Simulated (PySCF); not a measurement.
Consider C6H7ClOSi (SMILES C#CC(=O)/C(Cl)=C/[SiH2]C).

Input

```
{"job": {"kind": "uv", "xc": "CAM-B3LYP", "basis": "def2-SVPD", "nstates": 8, "ntriplets": 3}, "charge": 0, "multiplicity": 1}
C     -3.757085     2.007433    -0.203793
C     -3.056845     1.031749    -0.180810
C     -2.271951    -0.171772    -0.157967
O     -2.741582    -1.268225    -0.369336
C     -0.830393     0.024368     0.149279
Cl    -0.310675     1.660961     0.361898
C      0.021758    -0.994042     0.261507
Si     1.867217    -0.833331     0.637509
C      2.725908    -0.164313    -0.917758
H     -4.348545     2.875829    -0.220085
H     -0.415043    -1.972470     0.108539
H      2.344513    -2.179824     0.970858
H      2.051534     0.070404     1.775696
H      2.537099    -0.799666    -1.778972
H      2.375639     0.834676    -1.161407
H      3.800852    -0.112834    -0.773235
```

Run with:

```sh
OMP_NUM_THREADS=1 python probes_run.py task.json out
```

Geometry: GFN2-xTB.

The calculation used CAM-B3LYP/def2-SVPD, SCF density, gas phase in PySCF.

What will maps of the electron density and electron localisation function show?

Answer. C–C (1.20 Å): ρ at the midpoint is about 2.7 e/Å³; the ELF peaks at about 0.85 between the atoms; a short, multiple covalent bond.
C–O (1.21 Å): ρ at the midpoint is about 3.3 e/Å³; the ELF peaks at about 0.85 between the atoms; a short, multiple covalent bond.
C–Cl (1.73 Å): the density is about 1.5 e/Å³ at the midpoint; the ELF peaks at about 0.90 between the atoms (a shared electron pair).
C–Si (1.89 Å): ρ at the midpoint is about 0.94 e/Å³; the ELF peaks at about 1 between the atoms (a covalent bond).

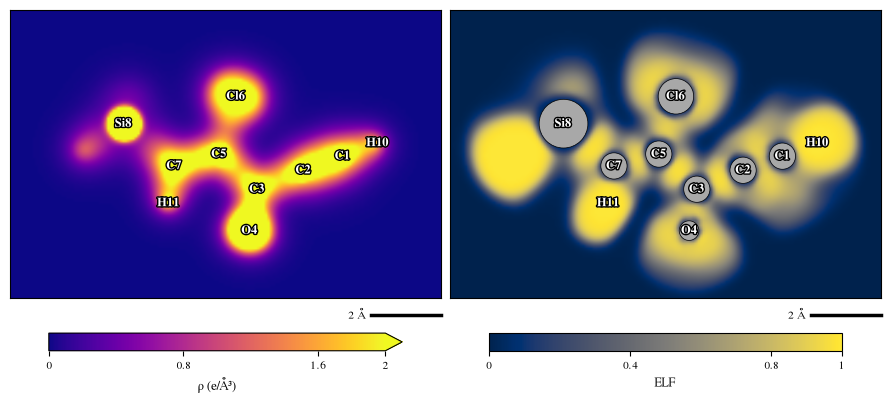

Computed electron density and electron localisation function on the plane of atoms C3, C5 and Cl6, in this order. Grey discs cover the atomic cores in the ELF map. 

Time and hardware: the TDDFT CAM-B3LYP/def2-SVPD run behind this (16 atoms in its input) took 2.5 min of wall time on one thread of Arm Neoverse N1, with a peak memory of 1.2 GiB. The host was shared with other jobs.
